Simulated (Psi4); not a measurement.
# CH4Se (SMILES C[SeH]): DSD-PBEP86/def2-SVPD (density fitting for correlation)

What is the vertical ionisation energy of CH4Se at DSD-PBEP86/def2-SVPD (density fitting for correlation)? 

The results are computed with Psi4 1.11.

1 further run of the same task is left out (set aside as unsound or not needed).

## 1. The structure to begin with

The species is CH4Se (6 atoms), meant as a singlet with charge 0. SMILES: `C[SeH]`. The shape is that of a PBE0-D4/def2-TZVP optimisation.

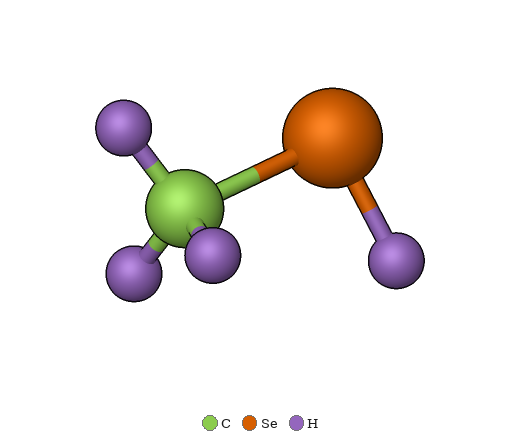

Viewed from a chosen angle; carbon green, selenium orange, hydrogen purple.

## 2. A single-point energy at DSD-PBEP86/def2-SVPD (density fitting for correlation)

The input, calc.inp:

```
memory 1600 MB

molecule geom {
  C
  Se 1 R2
  H 1 R3 2 A3
  H 1 R4 3 A4 2 D4
  H 1 R5 3 A5 4 D5
  H 2 R6 1 A6 3 D6

  R2 = 1.948757
  R3 = 1.087455
  A3 = 110.5906
  R4 = 1.08905
  A4 = 109.31691
  D4 = 116.29474
  R5 = 1.087521
  A5 = 110.92853
  D5 = 120.61576
  R6 = 1.46826
  A6 = 95.36348
  D6 = -61.59391
  units angstrom
  symmetry c1
  no_reorient
  no_com
}

set basis def2-SVPD
set puream true
set e_convergence 1e-09
set d_convergence 1e-08
set scf_type pk
set dft_radial_points 99
set dft_spherical_points 590
set num_frozen_docc 10

e, wfn = energy('dsd-pbep86', return_wfn=True)
print_variables()
```

Launch:

```sh
$ psi4 -i calc.inp -o calc.out -n 1
```

calc.out:

```text
[...]
  Running in c1 symmetry.
[...]
  Nuclear repulsion =  100.472740718293792
[...]
  Multiplicity = 1
[...]
  Nalpha       = 22
  Nbeta        = 22
[...]
    Number of basis functions: 93
[...]
   @RKS iter   1: -2440.03762808360398   -2.51642e+00   1.81227e-02 ADIIS/DIIS
[...]
   @RKS iter  11: -2440.58263660316288   -4.09273e-12   3.28897e-09 DIIS
[...]
    Orbital Energies [Eh]
    ---------------------
    Doubly Occupied:
       1A   -458.361178     2A    -59.719555     3A    -53.486350
       4A    -53.485582     5A    -53.484132     6A    -10.896772
       7A     -8.524784     8A     -6.334112     9A     -6.330599
      10A     -6.323523    11A     -2.449438    12A     -2.448116
      13A     -2.440814    14A     -2.437409    15A     -2.436374
      16A     -0.921641    17A     -0.776381    18A     -0.548603
      19A     -0.539915    20A     -0.468027    21A     -0.406847
      22A     -0.303559
[...]
  @RKS Final Energy: -2440.58263660316288
   => Energetics <=
    Nuclear Repulsion Energy =            100.4727407182937924
    One-Electron Energy =               -3597.1708677475830882
    Two-Electron Energy =                1082.7672199435264702
    DFT Exchange-Correlation Energy =     -26.6517295173999003
    Empirical Dispersion Energy =           0.0000000000000000
    VV10 Nonlocal Energy =                  0.0000000000000000
    Total Energy =                      -2440.5826366031628822
[...]
 Multipole Moments:
 ------------------------------------------------------------------------------------
     Multipole            Electronic (a.u.)      Nuclear  (a.u.)        Total (a.u.)
 ------------------------------------------------------------------------------------
 L = 1.  Multiply by 2.5417464519 to convert [e a0] to [Debye]
 Dipole X            :         -1.0482900            1.2353337            0.1870437
 Dipole Y            :         -0.5669475            0.6681185            0.1011710
 Dipole Z            :          8.1492147           -8.7145210           -0.5653063
 Magnitude           :                                                    0.6039802
[...]
```

Wall time 21 s (1 thread of Intel Xeon Platinum 8259CL at 2.50GHz (Skylake/Cascade Lake), shared host); peak memory 0.78 GiB.

## 3. The doublet cation, same level

The input, input.json:

```json
{
 "schema_name": "qcschema_input",
 "schema_version": 1,
 "molecule": {
  "schema_name": "qcschema_molecule",
  "schema_version": 2,
  "symbols": ["C", "Se", "H", "H", "H", "H"],
  "geometry": [-0.25397919, -0.66801819, -0.74417415, 1.61439303, 0.48528167, 2.21230237, -2.26370292, -0.78083483, -0.33032413, 0.4609042, -2.55113027, -1.16633896, 0.09694295, 0.56767373, -2.34836266, 0.34544194, 2.94721686, 2.37689752],
  "molecular_charge": 1,
  "molecular_multiplicity": 2,
  "fix_symmetry": "c1"
 },
 "driver": "energy",
 "model": {
  "method": "dsd-pbep86",
  "basis": "def2-SVPD"
 },
 "keywords": {
  "reference": "uks",
  "puream": true,
  "e_convergence": 1e-09,
  "d_convergence": 1e-08,
  "scf_type": "pk",
  "dft_radial_points": 99,
  "dft_spherical_points": 590,
  "num_frozen_docc": 10,
  "maxiter": 100
 }
}
```

Launch:

```sh
$ psi4 --qcschema input.json -n 1 --memory 1600MB
```

stdout:

```text
[...]
  Running in c1 symmetry.
[...]
  Nuclear repulsion =  100.472744672815082
[...]
  Multiplicity = 2
[...]
  Nalpha       = 22
  Nbeta        = 21
[...]
    Number of basis functions: 93
[...]
   @UKS iter   1: -2439.85983074604292   -2.33863e+00   1.70116e-02 ADIIS/DIIS
[...]
   @UKS iter  14: -2440.27048215771038   -9.54969e-12   5.13699e-09 DIIS
[...]
   @S^2 Observed:                7.588191951E-01
[...]
    Orbital Energies [Eh]
    ---------------------
    Alpha Occupied:
       1A   -458.696138     2A    -60.052438     3A    -53.822038
       4A    -53.817815     5A    -53.816931     6A    -11.129113
       7A     -8.859786     8A     -6.672750     9A     -6.662348
      10A     -6.658467    11A     -2.780929    12A     -2.779564
      13A     -2.775965    14A     -2.772879    15A     -2.770882
      16A     -1.210137    17A     -1.048371    18A     -0.795111
      19A     -0.779694    20A     -0.724505    21A     -0.686949
      22A     -0.646590
    Alpha Virtual:
      23A     -0.164613    24A     -0.137605    25A     -0.096044
[...]
  @UKS Final Energy: -2440.27048215771038
   => Energetics <=
    Nuclear Repulsion Energy =            100.4727446728150824
    One-Electron Energy =               -3583.7732968671271010
    Two-Electron Energy =                1069.5951134545794048
    DFT Exchange-Correlation Energy =     -26.5650434179779502
    Empirical Dispersion Energy =           0.0000000000000000
    VV10 Nonlocal Energy =                  0.0000000000000000
    Total Energy =                      -2440.2704821577103758
[...]
 Multipole Moments:
 ------------------------------------------------------------------------------------
     Multipole            Electronic (a.u.)      Nuclear  (a.u.)        Total (a.u.)
 ------------------------------------------------------------------------------------
 L = 1.  Multiply by 2.5417464519 to convert [e a0] to [Debye]
 Dipole X            :          4.5713988           -5.1333373           -0.5619385
 Dipole Y            :          1.6498888           -1.5188120            0.1310768
 Dipole Z            :          6.4490803           -7.0183588           -0.5692785
 Magnitude           :                                                    0.8105763
[...]
```

The result, in JSON:

```text
{
 "driver": "energy",
 "model": {
  "method": "dsd-pbep86",
  "basis": "def2-SVPD"
 },
 "success": true,
 "return_result": -2440.464231664012,
 "properties": {
  "calcinfo_nbasis": 93,
  "calcinfo_nmo": 93,
  "calcinfo_nalpha": 22,
  "calcinfo_nbeta": 21,
  "calcinfo_natom": 6,
  "nuclear_repulsion_energy": 100.47274467281508,
  "return_energy": -2440.464231664012,
  "scf_one_electron_energy": -3583.773296867127,
  "scf_two_electron_energy": 1069.5951134545794,
  "scf_xc_energy": -26.56504341797795,
  "scf_dipole_moment": [-0.5619385076266834, 0.13107676997683582, -0.5692784923649672],
  "scf_total_energy": -2440.2704821577104,
  "scf_iterations": 14
 }
}
```

It took 33 s on 1 thread of Intel Xeon Platinum 8259CL at 2.50GHz (Skylake/Cascade Lake), shared host; peak memory 0.79 GiB.

## 4. Results

At DSD-PBEP86/def2-SVPD (density fitting for correlation), 10 core orbitals frozen:

| quantity | value |
| --- | --- |
| singlet CH4Se: total energy | -2440.79324 Eh |
| singlet CH4Se: HOMO energy (SCF part's orbitals) | -8.26 eV |
| singlet CH4Se: LUMO energy (SCF part's orbitals) | 1.28 eV |
| singlet CH4Se: HOMO–LUMO gap (SCF part's orbitals) | 9.54 eV |
| doublet cation: total energy | -2440.46423 Eh |
| doublet cation: HOMO energy (SCF part's orbitals) (highest over α and β) | -17.59 eV |
| doublet cation: LUMO energy (SCF part's orbitals) (lowest over α and β) | -8.77 eV |
| doublet cation: ⟨S²⟩ | 0.759 |
| vertical ionisation energy (to the doublet cation) | 8.953 eV |

**Reading.** Removing an electron at fixed nuclei costs 8.95 eV (206 kcal/mol). −ε(HOMO) before ionisation, 8.26 eV, is 0.69 eV below this ionisation energy.
